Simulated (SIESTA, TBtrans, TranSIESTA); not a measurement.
# K chain with an S atom bridging one bond: electron transport, part 3 of 4

How does K chain with an S atom bridging one bond carry current as the voltage rises? The current runs along the third cell vector; the first and last atoms are layers of the leads.

SIESTA 5.4.2, TranSIESTA 5.4.2 and TBtrans 5.4.2; PBE, numerical atomic orbitals (DZP), PseudoDojo norm-conserving files converted to PSML; Green functions with half-infinite leads (the session's first sound run).

So far, conductance (G₀): step 4 (transmission at zero bias, case first run) 0.0249. Also open channels of the lead: step 4 1.000.

## 7. The open system under bias, bias 0.4 V

This step: PBE, numerical atomic orbitals (DZP), PseudoDojo norm-conserving files converted to PSML; open system by non-equilibrium Green functions (TranSIESTA 5.4.2).

The bias moves on to 0.4 V from the last converged density.

Contents of DEV.fdf:

```
SystemLabel DEV
NumberOfAtoms 9
NumberOfSpecies 2
%block ChemicalSpeciesLabel
  1 19 K
  2 16 S
%endblock ChemicalSpeciesLabel
LatticeConstant 1.0 Ang
%block LatticeVectors
  9.000000 0.000000 0.000000
  0.000000 9.000000 0.000000
  0.000000 0.000000 33.000000
%endblock LatticeVectors
AtomicCoordinatesFormat Ang
%block AtomicCoordinatesAndAtomicSpecies
  4.500000 4.500000 2.050000 1
  4.500000 4.500000 6.150000 1
  4.500000 4.500000 10.250000 1
  4.500000 4.500000 14.350000 1
  6.433611 4.500000 16.500000 2
  4.500000 4.500000 18.650000 1
  4.500000 4.500000 22.750000 1
  4.500000 4.500000 26.850000 1
  4.500000 4.500000 30.950000 1
%endblock AtomicCoordinatesAndAtomicSpecies
XC.Functional GGA
XC.Authors PBE
PAO.BasisSize DZP
PAO.EnergyShift 0.01 Ry
PAO.SplitNorm 0.15
Mesh.Cutoff 300 Ry
ElectronicTemperature 300 K
Spin non-polarized
MaxSCFIterations 120
SCF.MustConverge true
SCF.DM.Tolerance 0.002
SCF.H.Tolerance 0.03 eV
TS.SCF.DM.Tolerance 0.0001
TS.SCF.H.Tolerance 3.675e-04 Ry
SCF.Mixer.Method Pulay
SCF.Mixer.Weight 0.1
SCF.Mixer.History 4
WriteMullikenPop 1
%block kgrid.MonkhorstPack
  1 0 0 0.0
  0 1 0 0.0
  0 0 5 0.0
%endblock kgrid.MonkhorstPack
%block TS.Elecs
  Left
  Right
%endblock TS.Elecs
%block TS.Elec.Left
  HS ELEC.TSHS
  DM-init bulk
  chemical-potential Left
  semi-inf-direction -A3
  electrode-position 1
  bulk true
  Eta 0.0001 eV
  Out-of-core true
  tbt.Out-of-core false
%endblock TS.Elec.Left
%block TS.Elec.Right
  HS ELEC.TSHS
  DM-init bulk
  chemical-potential Right
  semi-inf-direction +A3
  electrode-position end -1
  bulk true
  Eta 0.0001 eV
  Out-of-core true
  tbt.Out-of-core false
%endblock TS.Elec.Right
%block TS.ChemPots
  Left
  Right
%endblock TS.ChemPots
%block TS.ChemPot.Left
  mu V/2
  contour.eq
    begin
      C-Left
      T-Left
    end
%endblock TS.ChemPot.Left
%block TS.Contour.C-Left
  part circle
  from -60.0 eV + V/2 to -10 kT + V/2
  points 40
  method g-legendre
%endblock TS.Contour.C-Left
%block TS.Contour.T-Left
  part tail
  from prev to inf
  points 10
  method g-fermi
%endblock TS.Contour.T-Left
%block TS.ChemPot.Right
  mu -V/2
  contour.eq
    begin
      C-Right
      T-Right
    end
%endblock TS.ChemPot.Right
%block TS.Contour.C-Right
  part circle
  from -60.0 eV - V/2 to -10 kT - V/2
  points 40
  method g-legendre
%endblock TS.Contour.C-Right
%block TS.Contour.T-Right
  part tail
  from prev to inf
  points 10
  method g-fermi
%endblock TS.Contour.T-Right
TS.Elecs.Neglect.Principal true
TS.Contours.Eq.Pole 2.5 eV
%block TS.Contours.nEq
  neq
%endblock TS.Contours.nEq
%block TS.Contour.nEq.neq
  part line
  from -|V|/2 - 5 kT to |V|/2 + 5 kT
  delta 0.02 eV
  method mid-rule
%endblock TS.Contour.nEq.neq
SaveElectrostaticPotential true
DM.UseSaveDM true
SolutionMethod transiesta
TS.Voltage 0.4 eV
TS.SCF.dQ.Converge false
TS.Contours.nEq.Eta 0.005 eV
```

On the command line:

```console
$ OMP_NUM_THREADS=1 mpirun -n 2 siesta DEV.fdf > main.scf0.4.out
```

What it wrote:

```text
[...]
initatomlists: Number of atoms, orbitals, and projectors:      9    85   162
siesta: k-grid: Number of k-points = 3
ts: Voltage                                         =    0.4000 Volts
Attempting to read DM, EDM from TSDE file... Succeeded...
InitMesh: MESH = 96 x 96 x 360 = 3317760
[...]
iscf     Eharris(eV)        E_KS(eV)     FreeEng(eV)     dDmax    Ef(eV) dHmax(eV)
[...]
ts-scf:   17    -8408.785456    -8408.785497    -8408.785497  0.000303 -2.336035  0.005547
ts-q:    41.697    17.729     0.297    17.729     0.310  0.336E-01
[...]
ts-q:    41.697    17.729     0.297    17.729     0.310  0.335E-01
ts-scf:   20    -8408.786461    -8408.786435    -8408.786435  0.000083 -2.336035  0.001411
[...]
SCF Convergence by DM+H criterion
max |DM_out - DM_in|         :     0.0000834739
max |H_out - H_in|      (eV) :     0.0014111354
     Q(TS) - Q(dev)          :     0.0335265110
SCF cycle converged after 20 iterations
Total charge                  [Q]  :     78.03353
Excess charge                [dQ]  :  3.35265E-02
siesta:         Total =   -6831.868877
siesta:         Fermi =      -2.336035
dhscf: Vacuum level (max, mean) =    1.299808    0.157452 eV
Job completed
```

The job ended after 51 s (2 MPI ranks of Arm Neoverse V1, shared host; peak memory 0.87 GiB).

Electrostatic, mean over the points within 1.5 Å of the atoms' projections. The potential energy less that at 0 V, bias 0.4 V by z:

```tsv
z (Å)	potential energy less that at 0 V, bias 0.4 V (eV)
0	0.200
2	0.198
4	0.196
6	0.193
8	0.194
10	0.216
12	0.209
14	0.122
16	0.0984
18	0.0255
20	-0.106
22	-0.256
24	-0.236
26	-0.186
28	-0.192
30	-0.197
32	-0.200
```

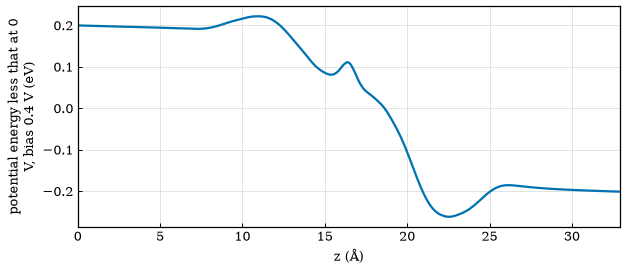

Potential energy less that at 0 V, bias 0.4 V, plotted against z.

The open region is not held to a fixed charge; it ends 0.034 electron over neutrality, which can shift levels.

## 8. Transmission and current under bias, bias 0.4 V

This step: PBE, numerical atomic orbitals (DZP), PseudoDojo norm-conserving files converted to PSML; open system by non-equilibrium Green functions (TBtrans 5.4.2).

Contents of TBT.fdf:

```
TS.Voltage 0.4 eV
%block TBT.k
  1 0 0 0.0
  0 1 0 0.0
  0 0 1 0.0
%endblock TBT.k
%block TBT.Contour.line
  from -2.0125 eV to 2.0125 eV
  delta 0.025 eV
  method mid-rule
%endblock TBT.Contour.line
TBT.T.Bulk true
TBT.DOS.Gf true
TBT.T.Eig 3
TBT.Elecs.Eta 0.0001 eV
TBT.DOS.A true
TBT.Current.Orb true
%include DEV.fdf
```

On the command line:

```console
$ OMP_NUM_THREADS=1 mpirun -n 2 tbtrans TBT.fdf > main.tbt0.4.out
```

What it wrote:

```text
[set-up: chosen lines alone; mixer, timer, moment and ruler lines and repeats of a warning are left out throughout]
                           *  WELCOME TO TBtrans  *
reinit: Reading from file TBT.fdf
reinit: System Label: DEV
tbt: Number of transport k-points = 1
tbt: Electronic temperature (reference)             =  300.0000 K
tbt: Voltage                                        =    0.4000 Volts
tbt:           >> Electrodes <<
tbt: >> Left
tbt:   Chemical shift                               =    0.200000 eV
tbt:   Electronic temperature                       =  300.000000 K
[...]
tbt:   Chemical shift                               =   -0.200000 eV
tbt:   Electronic temperature                       =  300.000000 K
tbt:   Electrode self-energy imaginary Eta          =  0.1000E-03 eV
ts:              >> TBtrans contour <<
 Left principal cell is perfect!
 Right principal cell is perfect!
Region (5): [A]-device
  [ 3 -- 7 ]
  [ 1 -- 2 ]
  [ 3 -- 4 ]
  [ 8 -- 9 ]
  [ 6 -- 7 ]
Region (3): [TRI] device region
tbt: [memory] sum of electrode and sparse: 208.988 kB
tbt: Estimated file size of DEV.TBT.nc: 1.741 MB
[...]
Currents (ensure entire Fermi function window):
Left -> Right, V [V] / I [A]: 0.400000     V / 0.303764E-06 A
Left -> Right, V [V] / P [W]: 0.400000     V / -.379256E-07 W
```

It took 0.73 s on 2 MPI ranks; peak memory 0.2 GiB.

One spin; bias 0.4 V; set to 0 where a lead has no channel. The transmission by energy, zero at the mean Fermi level:

```tsv
energy (eV)	transmission
-2.000	0
-1.800	0
-1.600	0
-1.400	0
-1.200	0
-1.000	0
-0.800	0
-0.600	0
-0.425	0.813
-0.400	0.425
-0.200	3.7e-4
0.000	0.0196
0.200	0.0387
0.400	0.0551
0.600	0.0752
0.800	0.106
1.000	0.152
1.200	0.199
1.250	0.202
1.400	0.0967
1.600	0.00272
1.800	0.0585
2.000	0.131
```

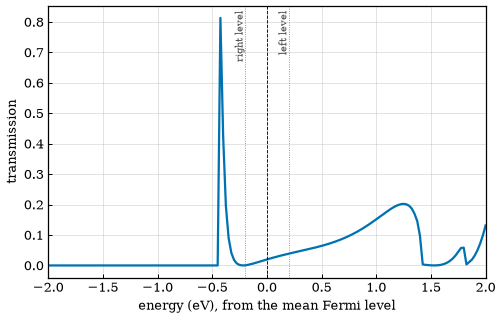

Transmission, plotted against energy.

The current is 0.608 μA for both spins, so I/V is 0.0196 G0. TBtrans prints one spin, half of that. By hand: Landauer's sum over the window from -0.2 to 0.2 eV: T at five even points is 3.7e-4, 0.00879, 0.0196, 0.0298, 0.0387, Simpson's rule gives a mean of 0.0194, and I ≈ 77.48 µS × 0.0194 × 0.4 V = 0.601 μA, with sharp Fermi edges.

## 9. Self-consistent junction under bias, bias 0.6 V

This step: PBE, numerical atomic orbitals (DZP), PseudoDojo norm-conserving files converted to PSML; open system by non-equilibrium Green functions (TranSIESTA 5.4.2).

The bias moves on to 0.6 V from the last converged density.

DEV.fdf, as its differences from that of step 7:

```diff
@@ -132,3 +132,3 @@
 SolutionMethod transiesta
-TS.Voltage 0.4 eV
+TS.Voltage 0.6 eV
 TS.SCF.dQ.Converge false
```

On the command line:

```console
$ OMP_NUM_THREADS=1 mpirun -n 2 siesta DEV.fdf > main.scf0.6.out
```

What it wrote:

```text
[...]
initatomlists: Number of atoms, orbitals, and projectors:      9    85   162
siesta: k-grid: Number of k-points = 3
ts: Voltage                                         =    0.6000 Volts
Attempting to read DM, EDM from TSDE file... Succeeded...
InitMesh: MESH = 96 x 96 x 360 = 3317760
[...]
iscf     Eharris(eV)        E_KS(eV)     FreeEng(eV)     dDmax    Ef(eV) dHmax(eV)
[...]
ts-scf:   14    -8408.758519    -8408.759327    -8408.759327  0.000149 -2.336035  0.002568
ts-q:    41.700    17.729     0.292    17.729     0.311  0.324E-01
[...]
ts-q:    41.700    17.729     0.292    17.729     0.311  0.323E-01
ts-scf:   17    -8408.757642    -8408.757495    -8408.757495  0.000017 -2.336035  0.000490
[...]
SCF Convergence by DM+H criterion
max |DM_out - DM_in|         :     0.0000165022
max |H_out - H_in|      (eV) :     0.0004898460
     Q(TS) - Q(dev)          :     0.0322710536
SCF cycle converged after 17 iterations
Total charge                  [Q]  :     78.03227
Excess charge                [dQ]  :  3.22711E-02
siesta:         Total =   -6831.839937
siesta:         Fermi =      -2.336035
dhscf: Vacuum level (max, mean) =    1.296325    0.159246 eV
Job completed
```

Wall time 45 s (2 MPI ranks); peak memory 0.87 GiB.

Electrostatic, mean over the points within 1.5 Å of the atoms' projections. Potential energy less that at 0 V, bias 0.6 V against z:

```tsv
z (Å)	potential energy less that at 0 V, bias 0.6 V (eV)
0.0	0.300
2.5	0.296
5.0	0.290
7.5	0.283
10.0	0.332
12.5	0.290
15.0	0.0854
17.5	0.00550
20.0	-0.165
22.5	-0.375
25.0	-0.308
27.5	-0.289
30.0	-0.296
32.5	-0.301
```

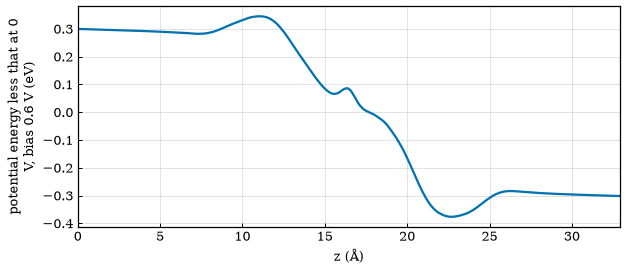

Potential energy less that at 0 V, bias 0.6 V against z.

The open region is not held to a fixed charge; it ends 0.032 electron over neutrality, which can shift levels.

## 10. Transmission and current under bias, bias 0.6 V

This step: PBE, numerical atomic orbitals (DZP), PseudoDojo norm-conserving files converted to PSML; open system by non-equilibrium Green functions (TBtrans 5.4.2).

TBT.fdf, as its differences from that of step 8:

```diff
@@ -1,2 +1,2 @@
-TS.Voltage 0.4 eV
+TS.Voltage 0.6 eV
 %block TBT.k
```

On the command line:

```console
$ OMP_NUM_THREADS=1 mpirun -n 2 tbtrans TBT.fdf > main.tbt0.6.out
```

What it wrote:

```text
[set-up: chosen lines alone; mixer, timer, moment and ruler lines and repeats of a warning are left out throughout]
                           *  WELCOME TO TBtrans  *
reinit: Reading from file TBT.fdf
reinit: System Label: DEV
tbt: Number of transport k-points = 1
tbt: Electronic temperature (reference)             =  300.0000 K
tbt: Voltage                                        =    0.6000 Volts
tbt:           >> Electrodes <<
tbt: >> Left
tbt:   Chemical shift                               =    0.300000 eV
tbt:   Electronic temperature                       =  300.000000 K
[...]
tbt:   Chemical shift                               =   -0.300000 eV
tbt:   Electronic temperature                       =  300.000000 K
tbt:   Electrode self-energy imaginary Eta          =  0.1000E-03 eV
ts:              >> TBtrans contour <<
 Left principal cell is perfect!
 Right principal cell is perfect!
Region (5): [A]-device
  [ 3 -- 7 ]
  [ 1 -- 2 ]
  [ 3 -- 4 ]
  [ 8 -- 9 ]
  [ 6 -- 7 ]
Region (3): [TRI] device region
tbt: [memory] sum of electrode and sparse: 208.988 kB
tbt: Estimated file size of DEV.TBT.nc: 1.741 MB
[...]
Currents (ensure entire Fermi function window):
Left -> Right, V [V] / I [A]: 0.600000     V / 0.509279E-06 A
Left -> Right, V [V] / P [W]: 0.600000     V / -.861796E-07 W
```

Run time: 0.84 s. Hardware: 2 MPI ranks; peak memory 0.2 GiB.

One spin; bias 0.6 V; set to 0 where a lead has no channel. Table of transmission by energy, zero at the mean Fermi level:

```tsv
energy (eV)	transmission
-2.000	0
-1.800	0
-1.600	0
-1.400	0
-1.200	0
-1.000	0
-0.800	0
-0.600	0
-0.400	0
-0.200	0.00264
0.000	0.0209
0.200	0.0406
0.400	0.0594
0.600	0.0815
0.800	0.113
1.000	0.155
1.150	0.177
1.200	0.173
1.400	0.00107
1.600	0.0149
1.775	0.731
1.800	0.698
2.000	0.0391
```

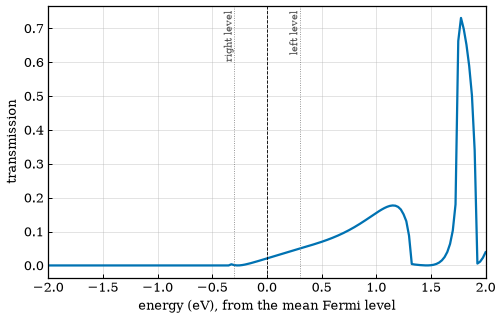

Transmission against energy.

The current is 1.02 μA for both spins, so I/V is 0.0219 G0. TBtrans prints one spin, half of that. By hand: Landauer's sum over the window from -0.3 to 0.3 eV: T at five even points is 0.00111, 0.00651, 0.0209, 0.0358, 0.0500, Simpson's rule gives a mean of 0.0218, and I ≈ 77.48 µS × 0.0218 × 0.6 V = 1.01 μA, with sharp Fermi edges.

## 11. Transmission and current under bias, bias 0.8 V

The self-consistent run for this step, of the same form as before, is left out; it ended after 20 cycles with 0.030 electron out of balance.

TBT.fdf, as its differences from that of step 10:

```diff
@@ -1,2 +1,2 @@
-TS.Voltage 0.6 eV
+TS.Voltage 0.8 eV
 %block TBT.k
```

On the command line:

```console
$ OMP_NUM_THREADS=1 mpirun -n 2 tbtrans TBT.fdf > main.tbt0.8.out
```

What it wrote:

```text
[set-up: chosen lines alone; mixer, timer, moment and ruler lines and repeats of a warning are left out throughout]
                           *  WELCOME TO TBtrans  *
reinit: Reading from file TBT.fdf
reinit: System Label: DEV
tbt: Number of transport k-points = 1
tbt: Electronic temperature (reference)             =  300.0000 K
tbt: Voltage                                        =    0.8000 Volts
tbt:           >> Electrodes <<
tbt: >> Left
tbt:   Chemical shift                               =    0.400000 eV
tbt:   Electronic temperature                       =  300.000000 K
[...]
tbt:   Chemical shift                               =   -0.400000 eV
tbt:   Electronic temperature                       =  300.000000 K
tbt:   Electrode self-energy imaginary Eta          =  0.1000E-03 eV
ts:              >> TBtrans contour <<
 Left principal cell is perfect!
 Right principal cell is perfect!
Region (5): [A]-device
  [ 3 -- 7 ]
  [ 1 -- 2 ]
  [ 3 -- 4 ]
  [ 8 -- 9 ]
  [ 6 -- 7 ]
Region (3): [TRI] device region
tbt: [memory] sum of electrode and sparse: 208.988 kB
tbt: Estimated file size of DEV.TBT.nc: 1.741 MB
[...]
Currents (ensure entire Fermi function window):
Left -> Right, V [V] / I [A]: 0.800000     V / 0.792049E-06 A
Left -> Right, V [V] / P [W]: 0.800000     V / -.158750E-06 W
```

Elapsed: 0.75 s, on 2 MPI ranks; peak memory 0.2 GiB.

One spin; bias 0.8 V; set to 0 where a lead has no channel. Table of transmission by energy, zero at the mean Fermi level:

```tsv
energy (eV)	transmission
-2.0000	0
-1.7500	0
-1.5000	0
-1.2500	0
-1.0000	0
-0.7500	0
-0.5000	0
-0.2500	0
0.0000	0.0217
0.2500	0.0500
0.5000	0.0809
0.7500	0.120
1.0000	0.163
1.0500	0.166
1.2500	0.00295
1.5000	0.0111
1.6750	0.796
1.7500	0.765
2.0000	0.335
```

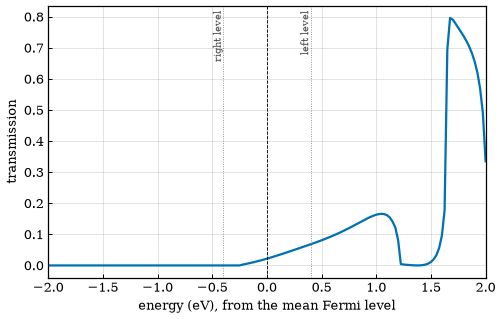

Transmission, plotted against energy.

The current is 1.58 μA for both spins, so I/V is 0.0256 G0. TBtrans prints one spin, half of that. By hand: Landauer's sum over the window from -0.4 to 0.4 eV: T at five even points is 0, 0.00421, 0.0217, 0.0440, 0.0681, Simpson's rule gives a mean of 0.0254, and I ≈ 77.48 µS × 0.0254 × 0.8 V = 1.57 μA, with sharp Fermi edges.

## 12. Self-consistent junction under bias, bias 1 V

This step: PBE, numerical atomic orbitals (DZP), PseudoDojo norm-conserving files converted to PSML; open system by non-equilibrium Green functions (TranSIESTA 5.4.2).

The bias moves on to 1 V from the last converged density.

DEV.fdf, as its differences from that of step 9:

```diff
@@ -132,3 +132,3 @@
 SolutionMethod transiesta
-TS.Voltage 0.6 eV
+TS.Voltage 1.0 eV
 TS.SCF.dQ.Converge false
```

On the command line:

```console
$ OMP_NUM_THREADS=1 mpirun -n 2 siesta DEV.fdf > main.scf1.out
```

What it wrote:

```text
[...]
initatomlists: Number of atoms, orbitals, and projectors:      9    85   162
siesta: k-grid: Number of k-points = 3
ts: Voltage                                         =    1.0000 Volts
Attempting to read DM, EDM from TSDE file... Succeeded...
InitMesh: MESH = 96 x 96 x 360 = 3317760
[...]
iscf     Eharris(eV)        E_KS(eV)     FreeEng(eV)     dDmax    Ef(eV) dHmax(eV)
[...]
ts-scf:   51    -8408.699555    -8408.701448    -8408.701448  0.000415 -2.336035  0.005837
ts-q:    41.674    17.729     0.198    17.729     0.299 -0.995E-01
[...]
ts-q:    41.674    17.729     0.198    17.729     0.299 -0.988E-01
ts-scf:   54    -8408.703060    -8408.703614    -8408.703614  0.000048 -2.336035  0.000265
[...]
SCF Convergence by DM+H criterion
max |DM_out - DM_in|         :     0.0000479460
max |H_out - H_in|      (eV) :     0.0002646305
     Q(TS) - Q(dev)          :    -0.0987832183
SCF cycle converged after 54 iterations
Total charge                  [Q]  :     77.90122
Excess charge                [dQ]  : -9.87832E-02
siesta:         Total =   -6831.786055
siesta:         Fermi =      -2.336035
dhscf: Vacuum level (max, mean) =    0.950322   -0.050983 eV
Job completed
```

The job ended after 2 min (2 MPI ranks; peak memory 0.87 GiB).

Electrostatic, mean over the points within 1.5 Å of the atoms' projections. The potential energy less that at 0 V, bias 1 V by z:

```tsv
z (Å)	potential energy less that at 0 V, bias 1 V (eV)
0	0.500
2	0.409
4	0.290
6	0.183
8	-0.311
10	-0.614
12	0.0152
14	0.0462
16	-0.311
18	-0.480
20	-0.477
22	-0.521
24	-0.538
26	-0.483
28	-0.432
30	-0.431
32	-0.469
```

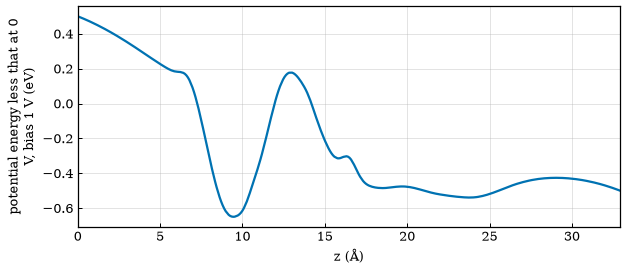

Potential energy less that at 0 V, bias 1 V against z.

The open region is not held to a fixed charge; it ends 0.099 electron under neutrality, which can shift levels. The potential in the middle of the channel lies nearer to the level of the second (high z) lead than halfway; the runs don't show the cause. The potential overshoots the leads' levels inside the junction.

## 13. Transmission and current under bias, bias 1 V

This step: PBE, numerical atomic orbitals (DZP), PseudoDojo norm-conserving files converted to PSML; open system by non-equilibrium Green functions (TBtrans 5.4.2).

TBT.fdf, as its differences from that of step 11:

```diff
@@ -1,2 +1,2 @@
-TS.Voltage 0.8 eV
+TS.Voltage 1.0 eV
 %block TBT.k
```

On the command line:

```console
$ OMP_NUM_THREADS=1 mpirun -n 2 tbtrans TBT.fdf > main.tbt1.out
```

What it wrote:

```text
[set-up: chosen lines alone; mixer, timer, moment and ruler lines and repeats of a warning are left out throughout]
                           *  WELCOME TO TBtrans  *
reinit: Reading from file TBT.fdf
reinit: System Label: DEV
tbt: Number of transport k-points = 1
tbt: Electronic temperature (reference)             =  300.0000 K
tbt: Voltage                                        =    1.0000 Volts
tbt:           >> Electrodes <<
tbt: >> Left
tbt:   Chemical shift                               =    0.500000 eV
tbt:   Electronic temperature                       =  300.000000 K
[...]
tbt:   Chemical shift                               =   -0.500000 eV
tbt:   Electronic temperature                       =  300.000000 K
tbt:   Electrode self-energy imaginary Eta          =  0.1000E-03 eV
ts:              >> TBtrans contour <<
 Left principal cell is perfect!
 Right principal cell is perfect!
Region (5): [A]-device
  [ 3 -- 7 ]
  [ 1 -- 2 ]
  [ 3 -- 4 ]
  [ 8 -- 9 ]
  [ 6 -- 7 ]
Region (3): [TRI] device region
tbt: [memory] sum of electrode and sparse: 208.988 kB
tbt: Estimated file size of DEV.TBT.nc: 1.741 MB
[...]
Currents (ensure entire Fermi function window):
Left -> Right, V [V] / I [A]:  1.00000     V / 0.126437E-05 A
Left -> Right, V [V] / P [W]:  1.00000     V / -.223055E-06 W
```

Elapsed: 0.74 s, on 2 MPI ranks; peak memory 0.21 GiB.

One spin; bias 1 V; set to 0 where a lead has no channel. The transmission by energy, zero at the mean Fermi level:

```tsv
energy (eV)	transmission
-2.000	0
-1.800	0
-1.600	0
-1.400	0
-1.200	0
-1.000	0
-0.800	0
-0.600	0
-0.400	0
-0.200	0
0.000	0.0157
0.200	0.0415
0.400	0.0999
0.600	0.174
0.775	0.197
0.800	0.197
1.000	0.159
1.200	1.2e-4
1.400	0.0335
1.550	0.970
1.600	0.783
1.750	0.913
1.800	0.0301
2.000	0.508
```

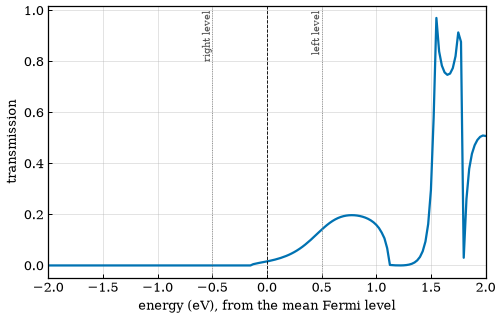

Transmission against energy.

The current is 2.53 μA for both spins, so I/V is 0.0326 G0. TBtrans prints one spin, half of that. It rests on the potential of the step before, which overshoots the leads' levels, so it shares that doubt.

[end of part 3 of 4]

[Logs are printed without paths, hosts, clocks, repeated set-up lines and the standing remarks that a program may print on its own settings, such as how far it seeks lower states.]

[Hosts, paths, dates, database ids (printed as entryN), source tags and the programs' standing remarks are cut or masked in the printed files.]

[The hand estimate by Mott's formula is printed only where it lies within 25 % of the full integral.]
